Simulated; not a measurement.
# Si: one candidate structure, part 2 of 3

Aim: relax Si from this start, O type (C2/m, No. 12), and see where it ends.

DFT PBE, scalar-relativistic, plane waves, PAW. The steps go on from the part before.

### Step 4. Coarse relaxation (candidate A)

The input, input.yaml:

```yaml
crystal:
  lattice:
    - [1.5550455713, -2.0148139577, 0.0]
    - [1.5550455713, 2.0148139577, 0.0]
    - [0.0, 0.0, 2.5163117542]
  atoms:
    - { symbol: Si, position: [0.0, 0.0, 0.5] }
basis:
  ecutwfc: 420
kpoints:
  mp_grid: { grid: [8, 8, 6] }
hamiltonian:
  xc: pbe
scf:
  occupations: { method: gaussian, width: 0.1 }
  lower_state_search: "off"
output:
  forces: true
  stress: true
  eigenvalues: true
relax:
  adjacent_minimum: "off"
  f_tol: 0.04
  max_steps: 70
  cell: { stress_tol: 0.4 }
```

Standard output:

```text
Warning: RAYON_NUM_THREADS=1 ignored (pool sized by the plan → 1); use --threads N
Engine: dft, x86_64-unknown-linux-gnu
Pseudopotentials: kind: paw
Pseudopotential: Si, paw, valence charge 4, recommended cutoff 420 eV (normal), Si.paw
Functional definition: PBE
  parameter kappa = 0.804
  parameter beta = 0.06672455060314922
  exchange = pbe_x(kappa = kappa, mu = beta*pi^2/3)
  correlation = pbe_c(beta = beta)
Crystal: 1 atoms, lattice volume = 15.768 Å³
Basis set: ecut = 420 eV, 303 PW (Γ), exchange–correlation on 36×36×36 points (8 copies of the dense FFT grid, shifted against one another)
Bands: 6, of which v1, the nominal top of the filled ones, is band 2 counted from 1 (1 counted from 0)
Symmetry: 8 space group operations
Space group: Cmmm (ITA 65), of the structure as read, at distance tolerance 2.5e-5 Å
k-points: 84 of 384
Non-local potential: Si, projectors of the file, l = 0: 2, l = 1: 2, l = 2: 2
PAW form: soft (Blöchl's): semilocal exchange-correlation on the pseudo side does not see the compensation charge
PAW one-centre angular grid: Si, 110 points (default); XC on 64 Gauss nodes
Initial density: superposition of atomic densities (neutral atoms: chi_scale 0, normalization atom), corrected by the library's trained network
Initial wavefunctions: pseudopotential atomic-orbital guess
Functional: x = pbe(κ = 0.804, μ = 0.2195149727645171), c = pbe(β = 0.06672455060314922)
SCF iter   1: F=—  HF=-635.450139 eV  |F-HF|=—  |Δ(HF+E_count)|=         —  Δρ=1.23e-3  dr2=2.05e-4  ethr=1.77e-3  ⟨swp⟩=5.2  Hψ=4750  notcnv=0
preconditioner: auto → none  [metal: Δε(μ)=0.096 eV  Ē_g=13.513 eV  σ=0.100 eV  W_gap=0.49  n_scr=0 (ndim 8)  ℏωp=18.7 eV  f_vac=0.000  D(μ)=0.63/eV (n_scr^D=6)]
SCF iter   2: F=—  HF=-635.450121 eV  |F-HF|=—  |Δ(HF+E_count)|=   1.84e-5  Δρ=5.44e-4  dr2=3.05e-5  ethr=5.11e-6  ⟨swp⟩=1.7  Hψ=1242  notcnv=0
SCF iter   3: F=—  HF=-635.450130 eV  |F-HF|=—  |Δ(HF+E_count)|=   9.12e-6  Δρ=1.07e-4  dr2=8.46e-7  ethr=7.63e-7  ⟨swp⟩=1.9  Hψ=644  notcnv=0
iter 4 did not close the SCF: its close was put off for the readings that it lacked (scf_convergence_deferred on its scf_iter line)
SCF iter   4: F=-635.450130 eV  HF=-635.450130 eV  |F-HF|=9.83e-8  |Δ(HF+E_count)|=   5.76e-7  Δρ=3.61e-5  dr2=7.91e-8  ethr=2.11e-8  ⟨swp⟩=1.3  Hψ=524  notcnv=0
iter 5 did not close the SCF: its close was put off for the readings that it lacked (scf_convergence_deferred on its scf_iter line)
SCF iter   5: F=-635.450130 eV  HF=-635.450130 eV  |F-HF|=3.89e-11  |Δ(HF+E_count)|=   1.03e-7  Δρ=7.72e-7  dr2=3.16e-11  ethr=1.98e-9  ⟨swp⟩=2.0  Hψ=662  notcnv=0
SCF iter   6: F=-635.450130 eV  HF=-635.450130 eV  |F-HF|=3.41e-13  |Δ(HF+E_count)|=  1.07e-10  Δρ=9.70e-8  dr2=1.01e-12  ethr=1.00e-12  ⟨swp⟩=1.4  Hψ=1558  notcnv=0
SCF 1 converged in 6 iterations: F = -635.450130 eV  dr2 = 1.01e-12
relax step   1: F+E_penalty+E_count = -635.45013031 eV  Δ(F+E_penalty+E_count) = +0.000e0 eV  max|allowed force component| = 0.000e0 eV/Å  Δτ_max = 0.0000 Å  P = +0.120 GPa  Ω = 15.768 Å³  (6 SCF iters, dr2 threshold 1.00e-7 eV, accepted)
Crystal: 1 atoms, lattice volume = 15.658 Å³
Initial density: handed on by an earlier stage of this run
Initial wavefunctions: those handed on with the density
iter 1 solved again at ethr=5.18e-5 eV; its pass at ethr=3.10e-3 eV (dr2=2.07e-3 eV) is discarded
SCF iter   1: F=—  HF=-635.477094 eV  |F-HF|=—  |Δ(HF+E_count)|=         —  Δρ=3.62e-3  dr2=2.11e-3  ethr=5.18e-5  ⟨swp⟩=1.0  Hψ=5271  notcnv=0
preconditioner: auto → none  [insulator: Δε(μ)=0.198 eV  Ē_g=13.528 eV  σ=0.100 eV  W_gap=0.71  n_scr=0 (ndim 8)  ℏωp=18.8 eV  f_vac=0.000  D(μ)=0.13/eV (n_scr^D=0)  ε∞_Penn≈2.9]
SCF iter   2: F=—  HF=-635.476439 eV  |F-HF|=—  |Δ(HF+E_count)|=   6.56e-4  Δρ=1.36e-3  dr2=2.66e-4  ethr=5.18e-5  ⟨swp⟩=1.0  Hψ=506  notcnv=0
SCF iter   3: F=—  HF=-635.476371 eV  |F-HF|=—  |Δ(HF+E_count)|=   6.76e-5  Δρ=1.37e-4  dr2=1.78e-6  ethr=6.65e-6  ⟨swp⟩=1.9  Hψ=639  notcnv=0
SCF iter   4: F=—  HF=-635.476371 eV  |F-HF|=—  |Δ(HF+E_count)|=   3.98e-7  Δρ=1.54e-5  dr2=3.19e-8  ethr=2.50e-9  ⟨swp⟩=6.0  Hψ=2764  notcnv=0
SCF iter   5: F=-635.476371 eV  HF=-635.476371 eV  |F-HF|=8.30e-12  |Δ(HF+E_count)|=   6.95e-9  Δρ=6.50e-7  dr2=5.01e-11  ethr=7.97e-10  ⟨swp⟩=2.1  Hψ=1572  notcnv=0
SCF 2 converged in 5 iterations: F = -635.476371 eV  dr2 = 5.01e-11
relax step   2: F+E_penalty+E_count = -635.47637075 eV  Δ(F+E_penalty+E_count) = -2.624e-2 eV  max|allowed force component| = 0.000e0 eV/Å  Δτ_max = 0.0000 Å  P = -0.599 GPa  Ω = 15.658 Å³  energy of the carried Pulay correction = +1.062e-5 eV  (5 SCF iters, dr2 threshold 1.00e-7 eV, accepted)
Crystal: 1 atoms, lattice volume = 15.374 Å³
Basis set: ecut = 420 eV, 291 PW (Γ), exchange–correlation on 36×36×36 points (8 copies of the dense FFT grid, shifted against one another)
iter 1 solved again at ethr=3.21e-5 eV; its pass at ethr=3.10e-3 eV (dr2=1.28e-3 eV) is discarded
SCF iter   1: F=—  HF=-635.500895 eV  |F-HF|=—  |Δ(HF+E_count)|=         —  Δρ=3.10e-3  dr2=1.30e-3  ethr=3.21e-5  ⟨swp⟩=1.0  Hψ=5428  notcnv=0
preconditioner: auto → none  [insulator: Δε(μ)=0.135 eV  Ē_g=13.619 eV  σ=0.100 eV  W_gap=0.54  n_scr=0 (ndim 8)  ℏωp=18.9 eV  f_vac=0.000  D(μ)=0.33/eV (n_scr^D=0)  ε∞_Penn≈2.9]
SCF iter   2: F=—  HF=-635.500602 eV  |F-HF|=—  |Δ(HF+E_count)|=   2.93e-4  Δρ=1.29e-3  dr2=1.94e-4  ethr=3.21e-5  ⟨swp⟩=1.0  Hψ=504  notcnv=0
SCF iter   3: F=—  HF=-635.500581 eV  |F-HF|=—  |Δ(HF+E_count)|=   2.16e-5  Δρ=1.50e-4  dr2=1.80e-6  ethr=4.85e-6  ⟨swp⟩=1.6  Hψ=586  notcnv=0
SCF iter   4: F=—  HF=-635.500584 eV  |F-HF|=—  |Δ(HF+E_count)|=   3.05e-6  Δρ=7.22e-6  dr2=4.09e-9  ethr=2.50e-9  ⟨swp⟩=5.6  Hψ=2669  notcnv=0
SCF iter   5: F=-635.500584 eV  HF=-635.500584 eV  |F-HF|=2.50e-12  |Δ(HF+E_count)|=   1.41e-9  Δρ=4.17e-7  dr2=1.11e-11  ethr=1.02e-10  ⟨swp⟩=1.8  Hψ=1429  notcnv=0
SCF 3 converged in 5 iterations: F = -635.500584 eV  dr2 = 1.11e-11
relax step   3: F+E_penalty+E_count = -635.50058361 eV  Δ(F+E_penalty+E_count) = -2.421e-2 eV  max|allowed force component| = 0.000e0 eV/Å  Δτ_max = 0.0000 Å  P = -0.209 GPa  Ω = 15.374 Å³  energy of the carried Pulay correction = +4.143e-5 eV  (5 SCF iters, dr2 threshold 1.00e-7 eV, accepted)
[... from here on, the SCF cycles and remarks between the steps are left out ...]
relax step   4: F+E_penalty+E_count = -635.53480751 eV  Δ(F+E_penalty+E_count) = -3.422e-2 eV  max|allowed force component| = 0.000e0 eV/Å  Δτ_max = 0.0000 Å  P = +0.966 GPa  Ω = 15.075 Å³  energy of the carried Pulay correction = +7.557e-5 eV  (4 SCF iters, dr2 threshold 1.00e-7 eV, accepted)
relax step   5: F+E_penalty+E_count = -635.56811490 eV  Δ(F+E_penalty+E_count) = -3.331e-2 eV  max|allowed force component| = 0.000e0 eV/Å  Δτ_max = 0.0000 Å  P = +1.322 GPa  Ω = 14.896 Å³  energy of the carried Pulay correction = +9.425e-5 eV  (5 SCF iters, dr2 threshold 1.00e-7 eV, accepted)
relax step   6: F+E_penalty+E_count = -635.57165828 eV  Δ(F+E_penalty+E_count) = -3.543e-3 eV  max|allowed force component| = 0.000e0 eV/Å  Δτ_max = 0.0000 Å  P = +0.293 GPa  Ω = 15.078 Å³  energy of the carried Pulay correction = +7.140e-5 eV  (4 SCF iters, dr2 threshold 1.00e-7 eV, accepted)
relax step   7: F+E_penalty+E_count = -635.57236130 eV  Δ(F+E_penalty+E_count) = -7.030e-4 eV  max|allowed force component| = 0.000e0 eV/Å  Δτ_max = 0.0000 Å  P = -0.033 GPa  Ω = 15.107 Å³  energy of the carried Pulay correction = +6.742e-5 eV  (3 SCF iters, dr2 threshold 1.00e-7 eV, accepted)
relax step   8: F+E_penalty+E_count = -635.57272821 eV  Δ(F+E_penalty+E_count) = -3.669e-4 eV  max|allowed force component| = 0.000e0 eV/Å  Δτ_max = 0.0000 Å  P = -0.087 GPa  Ω = 15.102 Å³  energy of the carried Pulay correction = +6.773e-5 eV  (3 SCF iters, dr2 threshold 1.00e-7 eV, accepted)
relax step   9: F+E_penalty+E_count = -635.57296870 eV  Δ(F+E_penalty+E_count) = -2.405e-4 eV  max|allowed force component| = 0.000e0 eV/Å  Δτ_max = 0.0000 Å  P = -0.035 GPa  Ω = 15.036 Å³  energy of the carried Pulay correction = +7.379e-5 eV  (5 SCF iters, dr2 threshold 1.00e-7 eV, accepted)
relax step  10: F+E_penalty+E_count = -635.57380858 eV  Δ(F+E_penalty+E_count) = -8.399e-4 eV  max|allowed force component| = 0.000e0 eV/Å  Δτ_max = 0.0000 Å  P = -0.232 GPa  Ω = 15.068 Å³  energy of the carried Pulay correction = +7.132e-5 eV  (4 SCF iters, dr2 threshold 1.00e-7 eV, accepted)
relax step  11: F+E_penalty+E_count = -635.57464227 eV  Δ(F+E_penalty+E_count) = -8.337e-4 eV  max|allowed force component| = 0.000e0 eV/Å  Δτ_max = 0.0000 Å  P = -0.117 GPa  Ω = 15.015 Å³  energy of the carried Pulay correction = +7.743e-5 eV  (4 SCF iters, dr2 threshold 1.00e-7 eV, accepted)
relax step  12: F+E_penalty+E_count = -635.57474145 eV  Δ(F+E_penalty+E_count) = -9.918e-5 eV  max|allowed force component| = 0.000e0 eV/Å  Δτ_max = 0.0000 Å  P = -0.029 GPa  Ω = 14.999 Å³  energy of the carried Pulay correction = +7.916e-5 eV  (3 SCF iters, dr2 threshold 1.00e-7 eV, accepted)
Initial wavefunctions: pseudopotential atomic-orbital guess (no wavefunctions were taken with the density)
iter 1 solved again at ethr=1.16e-7 eV; its pass at ethr=3.10e-3 eV (dr2=4.64e-6 eV) is discarded
SCF iter   1: F=—  HF=-635.575689 eV  |F-HF|=—  |Δ(HF+E_count)|=         —  Δρ=1.77e-4  dr2=4.25e-7  ethr=1.16e-7  ⟨swp⟩=3.0  Hψ=6181  notcnv=0
preconditioner: auto → none  [insulator: Δε(μ)=0.227 eV  Ē_g=13.753 eV  σ=0.100 eV  W_gap=0.89  n_scr=0 (ndim 8)  ℏωp=19.2 eV  f_vac=0.000  D(μ)=0.18/eV (n_scr^D=0)  ε∞_Penn≈2.9]
SCF iter   2: F=—  HF=-635.575683 eV  |F-HF|=—  |Δ(HF+E_count)|=   6.33e-6  Δρ=8.96e-5  dr2=1.08e-7  ethr=1.06e-8  ⟨swp⟩=2.0  Hψ=670  notcnv=0
SCF iter   3: F=-635.575684 eV  HF=-635.575684 eV  |F-HF|=2.18e-11  |Δ(HF+E_count)|=   1.18e-6  Δρ=2.24e-6  dr2=5.02e-10  ethr=1.60e-11  ⟨swp⟩=3.0  Hψ=1772  notcnv=0
SCF 13 converged in 3 iterations: F = -635.575684 eV  dr2 = 5.02e-10
relax step  13: F+E_penalty+E_count = -635.57568389 eV  Δ(F+E_penalty+E_count) = -9.424e-4 eV  max|allowed force component| = 0.000e0 eV/Å  Δτ_max = 0.0000 Å  P = +0.034 GPa  Ω = 14.999 Å³  stress off target by 8.50e-2 GPa  SCF on the basis re-selected at this cell (its energy is not comparable with the rows above)  (3 SCF iters)
basis re-selected at this cell: Δ(F+E_penalty+E_count) = -9.424e-4 eV, ΔP = +0.063 GPa vs the last step (what re-selecting the basis moved, of the pressure what is left beyond the Pulay correction that the steps carried, after the strain that the cell walked since its last selection, with what the two solves' SCF thresholds leave and, on support functions, any second-order correction that the steps lacked; it is no measure of the basis error at this ecutwfc). This SCF's stress stands 8.50e-2 GPa from its target on what of the cell is left free (relax.cell.stress_tol is 4.00e-1 GPa) and its largest allowed force component is 0.00e0 eV/Å (relax.f_tol is 4.00e-2 eV/Å): within both
SCF converged after 3 iterations
Free energy (F): -635.575684 eV
Harris-Foulkes:  -635.575684 eV  (|F-HF|=2.18e-11)
Internal energy: -635.574779 eV  (E = F + TS)
E sigma→0 (E₀):  -635.575231 eV
Entropy (-TS):   -0.000905 eV (-0.905 meV/atom)
Fermi energy:    9.631711 eV
--- Per-component energies (eV) ---
  E_band       = 17.587761
  E_kinetic    = 41.055827
  E_local      = -1.206161  (includes V_loc(G=0)·N_el)
  E_nonlocal   = 25.411031
  E_hartree    = 1.078202
  E_xc         = -55.859207
  E_vxc        = -47.667286  (∫ρ·V_xc dr)
  E_paw        = -512.430332  (= ΣΔE_a)
  E_vpaw       = -2.162053  (= ΣTr[D̂ρ^β])
  E_aug_tail   = 0.000007  (compensation charges beyond the density's cutoff)
  E_ewald      = -133.624146
  E_smearing   = -0.000905  (= −TS)
  E_closure    = -0.000000  (closes the sum)
  Σ components = -635.575684   (vs F -635.575684, Δ=0.00e0)
--- Forces (eV/Å), atoms counted from 1 ---
  atom   1  Si     0.00000000     0.00000000     0.00000000
  max |Σ_I F_I| component: 0.00e0 eV/Å
--- Stress (GPa, compression-positive) ---
        0.085050       0.000000       0.000000
        0.000000       0.018350       0.000000
        0.000000       0.000000      -0.000597
  P = ⅓ Tr σ = 0.0343 GPa (0.343 kbar)
--- Band table (eV; the first three rows and the last of 84) ---
  k-point 0: bands = ["-3.9902", "17.6434", "18.5279", "19.6346", "19.6425", "21.8635"]
  k-point 1: bands = ["-3.3281", "12.0031", "20.1566", "20.1644", "22.3964", "22.4087"]
  k-point 2: bands = ["-1.3784", "6.5718", "21.6850", "21.6926", "23.7737", "23.7859"]
  k-point 83: bands = ["7.2832", "7.7143", "8.1319", "11.5097", "18.5353", "22.0057"]
--- Relaxed structure (12 steps of the walk, 12 accepted, 1 SCFs on fresh bases) ---
  F+E_penalty+E_count = -635.57568389 eV   max|allowed force component| = 0.000e0 eV/Å   (the final SCF, on the basis selected at the relaxed cell)
  cell:  # Å, volume = 14.9986 Å³
    - [1.33022059701908, -2.3048600279980667, 0.0]
    - [1.33022059701908, 2.3048600279980667, 0.0]
    - [0.0, 0.0, 2.4459730096712358]
  atoms:
    - { symbol: Si, position: [0.0, 0.0, 0.49999999999999994] }
```

Run time: 5 s. Hardware: 1 thread of an x86-64 CPU, shared host; peak memory 0.38 GiB.

Step by step:

```csv
step,E - E(step 1) (eV/cell),largest force component (eV/Å),pressure (GPa),volume (Å³)
1,0.0000,0.0000,0.12,15.77
2,-0.0262,0.0000,-0.60,15.66
3,-0.0505,0.0000,-0.21,15.37
4,-0.0847,0.0000,0.97,15.08
5,-0.1180,0.0000,1.32,14.90
6,-0.1215,0.0000,0.29,15.08
7,-0.1222,0.0000,-0.03,15.11
8,-0.1226,0.0000,-0.09,15.10
9,-0.1228,0.0000,-0.03,15.04
10,-0.1237,0.0000,-0.23,15.07
11,-0.1245,0.0000,-0.12,15.02
12,-0.1246,0.0000,-0.03,15.00
13,-0.1256,0.0000,0.03,15.00
```

Step 1 is the start. Step 13 repeats the geometry before it on a plane-wave basis chosen anew for that cell, so its energy need not be comparable with the rows above.

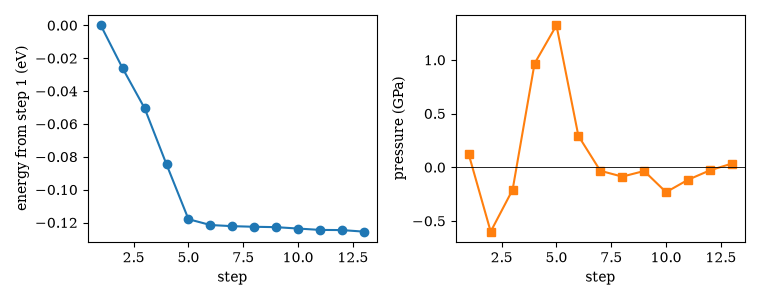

Energy and pressure along the relaxation.

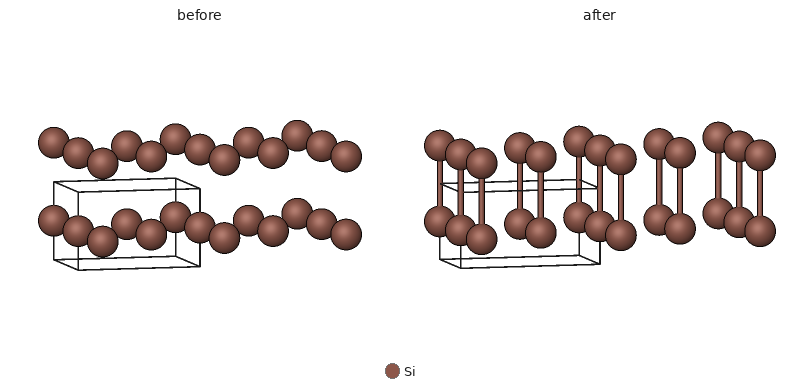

The structure before (left) and after (right) the relaxation, drawn at the same scale.

Lengths and angles in the start's conventional setting:

|  | before | after | change |
| --- | --- | --- | --- |
| a (Å) | 3.110 | 2.660 | -14.5 % |
| b (Å) | 4.030 | 4.610 | +14.4 % |
| c (Å) | 2.516 | 2.446 | -2.8 % |
| volume (Å³/atom) | 15.77 | 15.00 | -4.9 % |
| shortest distance (Å) | 2.516 | 2.446 | -2.8 % |
| space group (0.01 Å) | Cmmm | P6/mmm | changed |

Forces and stress were held to the start's 8 operations: a distortion of lower symmetry was not tested.

(Continued in part 3 of 3.)
